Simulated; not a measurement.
Input

```
basis:
  gaussian: {orbitals: def2-SVPD}
crystal:
  periodic: [false, false, false]
  atoms:
    - {symbol: C, position_ang: [0.419608, -0.075173, 0.884897]}
    - {symbol: C, position_ang: [-0.061232, 1.391176, 0.799799]}
    - {symbol: C, position_ang: [-1.102235, -0.408475, 0.842835]}
    - {symbol: O, position_ang: [1.186052, -0.492050, 1.969695]}
    - {symbol: O, position_ang: [-1.416014, 0.981428, 0.567172]}
    - {symbol: Si, position_ang: [-1.805270, -1.564288, -0.500056]}
    - {symbol: H, position_ang: [0.743084, -0.220002, 2.786055]}
    - {symbol: H, position_ang: [0.965239, -0.399164, -0.015221]}
    - {symbol: H, position_ang: [0.058687, 1.936023, 1.758788]}
    - {symbol: H, position_ang: [0.340103, 2.016624, -0.016187]}
    - {symbol: H, position_ang: [-1.458651, -0.711403, 1.851118]}
    - {symbol: H, position_ang: [-3.287457, -1.426019, -0.569281]}
    - {symbol: H, position_ang: [-1.456457, -2.980469, -0.177033]}
    - {symbol: H, position_ang: [-1.208433, -1.197194, -1.816604]}
output: {forces: true, orbitals: {seedname: orbitals}}
hamiltonian: {xc: {name: PBE0}}
```

Launched as:

```sh
dft run input.yaml --threads 2 --pin off --max-ram 5220MiB --events-out events.jsonl --progress --plain --runs-dir runs
```

Geometry: B3LYP/def2-SVP.

All numbers below come from isolated molecule in a Gaussian basis; Kohn-Sham density functional theory, functional PBE0.

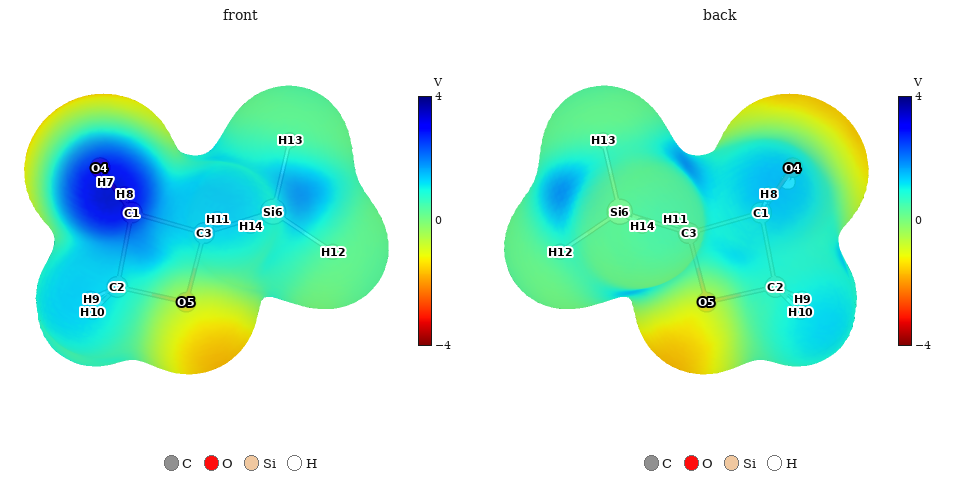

C$_{3}$H$_{8}$O$_{2}$Si. The electrostatic potential painted on the density surface at 0.004 e/bohr³, seen from the front and from behind; the colour scale runs from red (negative) to blue (positive).

### Which sites attract a positive test charge, and which a negative one?

A positive charge is drawn to the negative regions and a negative charge to the positive ones. The most negative region (about −1.6 V, or −37 kcal/mol for a unit charge) lies over O5, the most positive (about +3.3 V, or +76 kcal/mol for a unit charge) over H7. O5 is a likely acceptor of a hydrogen bond.

The run behind this (14 atoms in its input) needed 8.1 s (wall time) on 2 threads of Arm Neoverse V2. The host was shared, and the program was a development build.
